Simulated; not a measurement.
```yaml
atoms:
  - { symbol: C, position_ang: [-1.6654, 0.6302, 0.1759] }
  - { symbol: C, position_ang: [-0.3256, 0.0697, -0.1982] }
  - { symbol: C, position_ang: [0.0859, -0.8338, -1.1397] }
  - { symbol: Si, position_ang: [1.7612, -0.5106, -0.4649] }
  - { symbol: O, position_ang: [0.7729, 0.5392, 0.5398] }
  - { symbol: H, position_ang: [-1.5595, 1.3399, 1.0102] }
  - { symbol: H, position_ang: [-2.1224, 1.1538, -0.6810] }
  - { symbol: H, position_ang: [-2.3553, -0.1757, 0.4784] }
  - { symbol: H, position_ang: [-0.5136, -1.3747, -1.8681] }
  - { symbol: H, position_ang: [2.4816, -1.5411, 0.3539] }
  - { symbol: H, position_ang: [2.7727, 0.2724, -1.2494] }
```

These are results of an electronic-structure code, RKS PBE/6-31G*, not measurements.

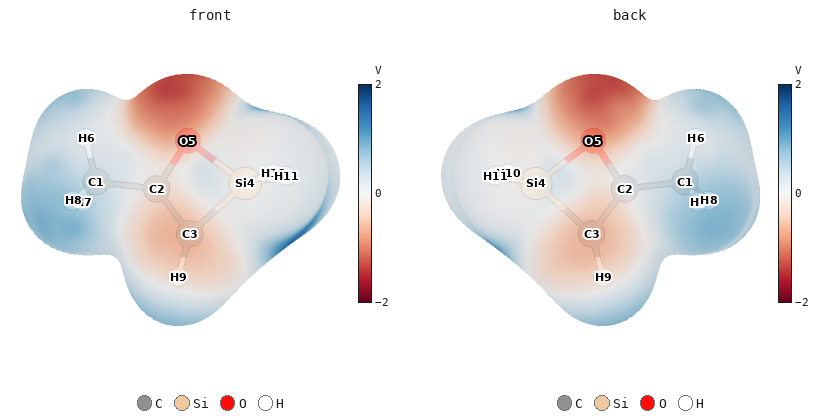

C$_{3}$H$_{6}$OSi. The molecular electrostatic potential painted on the density surface at 0.002 e/bohr³, seen from the front and from behind; the colour scale runs from red (negative) to blue (positive).

### Describe the electrostatic potential map.

The most negative region (about −1.4 V) lies over O5, the most positive (about +1.5 V) over Si4. O5 is a likely acceptor of a hydrogen bond.

Time and hardware: the PBE/6-31G* relaxation behind this (11 atoms in its input) took 30 s of wall time on one thread of Arm Neoverse V2. Launch command: `dft run input.yaml --threads 1 --pin off --max-ram 2048MiB --backend cpu --events-out ev --progress --plain --runs-dir out`. The host was shared, and the program was a development build.
